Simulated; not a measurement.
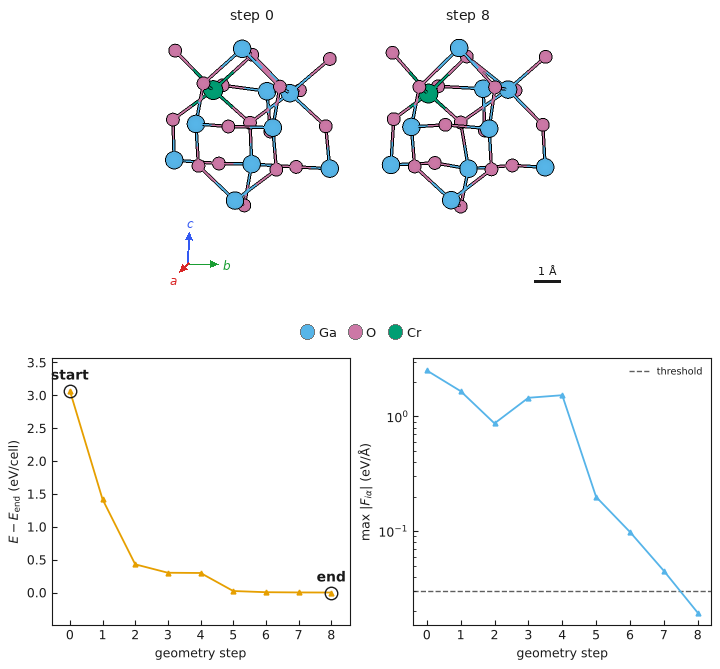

First and last geometry of a relaxation of a defect cell of composition Ga47O72Cr (cell charge +3), with the history of the run. A ball-and-stick model of the atoms within 4.2 Å of the atom that moves most (axes of the cell of the calculation (origin shifted)), seen slightly off an axis.

The calculation used DFT, PBEsol, PAW, plane waves. Set-up: plane-wave cutoff 420 eV; k-point mesh 1 × 1 × 1; mesh shifted by (0.25, 0.25, 0.25); no spin polarisation; atoms relaxed in a fixed cell; force threshold 0.03 eV/Å; at most 80 steps.

> What do the curves and the structures tell?

It converged. The energy falls by 3.071 eV per cell of the calculation in 8 geometry steps. The largest force component goes from 2.5 to 0.019 eV/Å. The atom that moves furthest is an O atom (0.23 Å roughly along [−1 −3 0]). Largest moves by element: O 0.23 Å, Ga 0.20 Å, Cr 0.15 Å. The lattice vectors keep their values. Near-neighbour distances that change, for instance: Ga–O 1.928 → 2.256 Å, Cr–O 1.946 → 1.690 Å, Cr–O 2.064 → 1.838 Å, Ga–O 1.799 → 2.008 Å. Bond angles that change, for instance: O–Ga–O 108.5° → 94.7°, Ga–O–Cr 119.3° → 129.6°, O–Ga–O 82.0° → 72.9°.

Limits of the set-up: an element that often carries a moment was run without spin polarisation; the cell is charged, on a uniform background, and energies carry no finite-size correction.

Cost: the PBEsol relaxation behind this (120 atoms in its input) took 13 s of wall time on one NVIDIA GB200 GPU, with 8 threads of Arm Neoverse V2. Command: `dft run in.yaml --threads 8 --pin off --max-ram 118750MiB --runs-dir r --events-out ev --progress --plain --backend cuda --devices 0, --max-vram 170GiB`. The host was shared, so the time is rough. The program was a development build.
